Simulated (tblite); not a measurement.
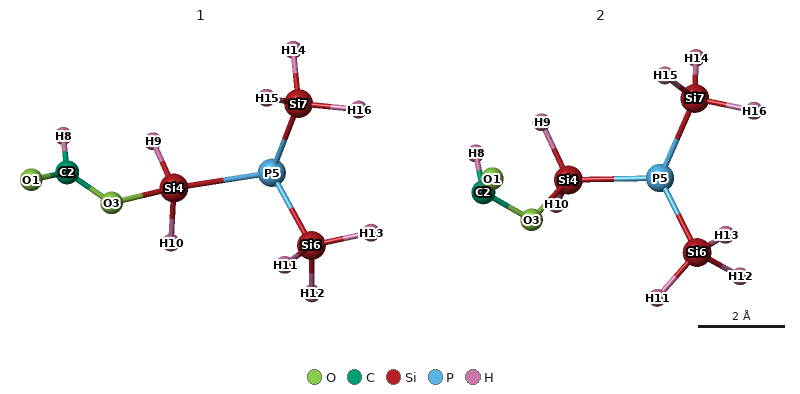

Two geometries of CH₉O₂PSi₃ (charge −1, multiplicity 2), drawn at one scale. One is the start of a relaxation, the other its converged end. The picture is a ball-and-stick view, seen face on.

The calculation used tblite, GFN2-xTB geometry optimisation, gas phase. 

Which of the two is the end point?

Answer. Structure 1 is the relaxed one. After 190 geometry steps the energy has fallen by 45.7 kcal/mol. The atom that moves furthest after the best rigid fit is H13 (1.65 Å). Largest moves by element: H 1.65 Å, O 1.54 Å, C 0.61 Å, Si 0.51 Å, P 0.49 Å. Some distances before and after: Si4–P5 2.170 → 2.394 Å, O1–C2 1.400 → 1.216 Å, C2–O3 1.382 → 1.282 Å, O3–Si4 1.706 → 1.740 Å. Bond angles that change, for instance: O3–Si4–P5 115.4° → 163.0°, P5–Si4–H9 113.6° → 94.3°, O1–C2–O3 107.6° → 126.3°. Among other motions, groups turn about O3–Si4 by about 25°.

The GFN2-xTB geometry optimisation behind this (16 atoms in its input) took 1.9 s on one thread of Arm Neoverse V1, with a peak memory of 0.18 GiB. The host was shared with other jobs.
